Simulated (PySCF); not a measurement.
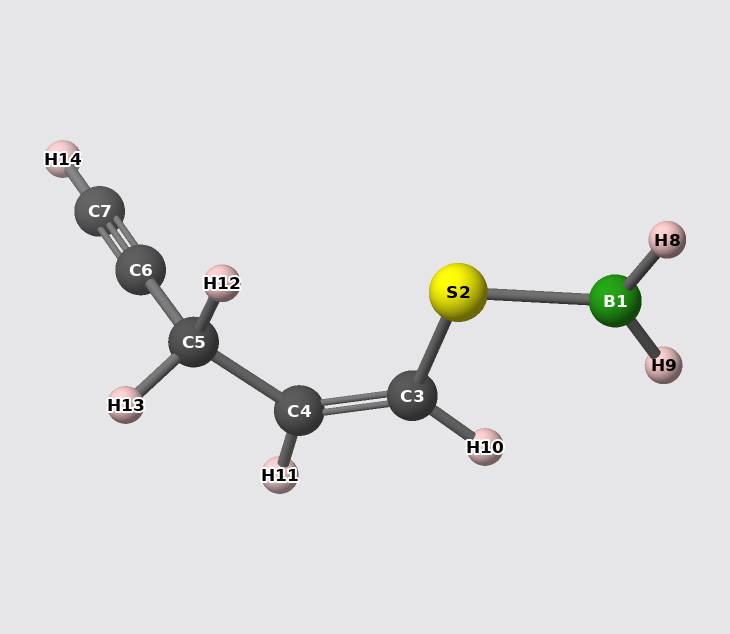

The computed structure is the end point of a GFN2-xTB optimisation. No frequency run is at hand to confirm it as a minimum. Properties computed with B3LYP/pcJ-1 indirect spin-spin coupling, non-relativistic, gas phase (PySCF 2.14.0). Isotopes: 11B, 13C, 1H, 33S.

Give the spin–spin coupling constants of these pairs, with the number of bonds between them: B1/H9, B1/H8, B1/C3, B1/H10, B1/C4.

```csv
pair,bonds apart,J (Hz)
"B1, H9",1,150.4
"B1, H8",1,147.2
"B1, C3",2,−0.8
"B1, H10",3,5.2
"B1, C4",3,4.4
```

The geometry is semi-empirical. Around B such bond lengths and angles can be off by a tenth of an ångström or more and by several degrees, and values that hang on the shape move with them.

Cost: the B3LYP/pcJ-1 indirect spin-spin coupling run behind this (14 atoms in its input) needed 90 s (wall time) on one thread (processor not recorded).
